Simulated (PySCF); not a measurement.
C₄H₁₂OP₂

```xyz
19

C    -1.0362   -0.6025   -1.5008
C    -0.4954   -0.0654   -0.1823
C    -1.0664    1.3042    0.1467
C    -0.7218   -1.0530    0.9539
P     1.3423    0.0818   -0.3970
O     2.0300   -1.1332   -0.8525
P     2.1496    0.9090    1.4560
H    -0.5615   -1.5537   -1.7359
H    -0.8203    0.0938   -2.3111
H    -2.1136   -0.7504   -1.4449
H    -0.8777    2.0027   -0.6669
H    -0.6088    1.6989    1.0546
H    -2.1416    1.2392    0.3039
H    -1.7807   -1.2794    1.0686
H    -0.1885   -1.9813    0.7487
H    -0.3536   -0.6381    1.8947
H     1.4392    1.1435   -1.3115
H     2.3908   -0.3833    1.9134
H     3.4043    0.9765    0.8550
```

Geometry: GFN2-xTB.

These are results of PBE0/pcSseg-1, SCF density, gas phase, non-relativistic (PySCF), not measurements.

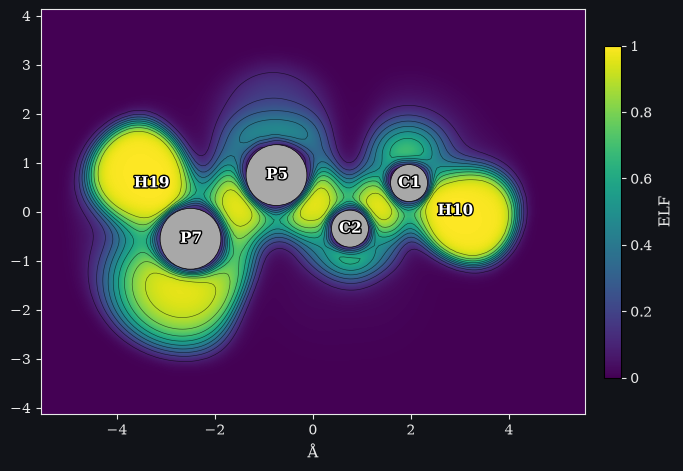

Figure 1. Electron localisation function on the plane of atoms C2, C1 and H10. Grey discs cover the atomic cores.

Question: Interpret the plot.

Answer:
- Atoms in the plane: C, P and H.
- C–C (1.52 Å): the ELF peaks at about 0.95 between the atoms; a covalent bond.
- C–P (1.86 Å): the ELF peaks at about 0.95 between the atoms, as expected for a covalent bond.
- P–P (2.18 Å): the ELF peaks at about 0.95 between the atoms, as expected for a covalent bond.
- C–H (1.09 Å): the ELF climbs to about 1 towards the hydrogen, as it does in any bond to H: a covalent bond by its length.
- P–H (1.39 Å): the ELF climbs to about 1 towards the hydrogen.
- The ELF also peaks beside P7, away from the bonds: lone-pair regions.

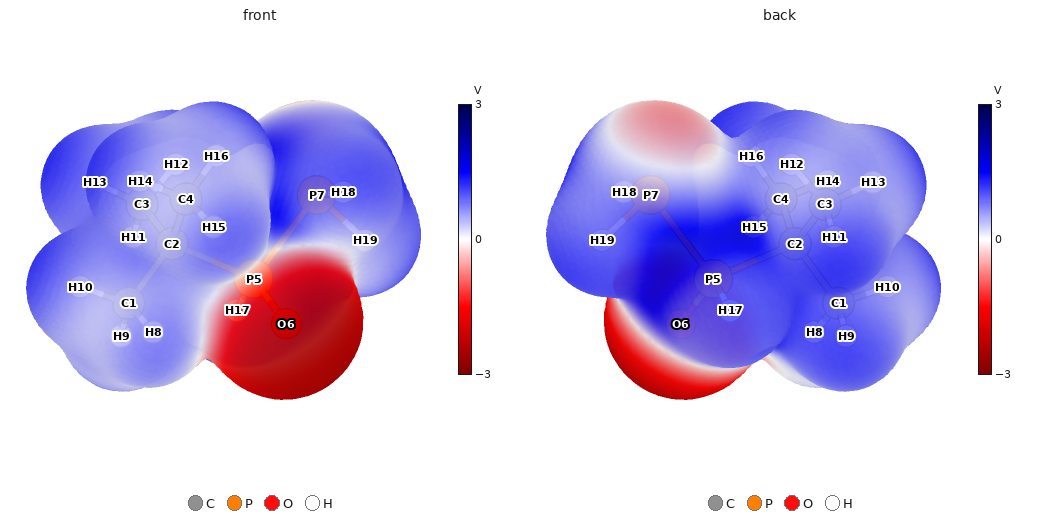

Figure 2. The molecular electrostatic potential painted on the density surface at 0.004 e/bohr³, seen from the front and from behind; red is negative and blue positive.

Question: Describe the electrostatic potential map.

Answer: The most negative region (about −2.5 V, or −58 kcal/mol for a unit charge) lies over O6, the most positive (about +1.7 V, or +39 kcal/mol for a unit charge) over P5 and P7. O6 is a likely acceptor of a hydrogen bond.

Question: What dipole moment does the calculation give?

Answer: Its dipole moment is 2.99 D.

Cost: the PBE0/pcSseg-1 NMR shielding run behind this (19 atoms in its input) took 2.1 min of wall time on one thread (processor not recorded).
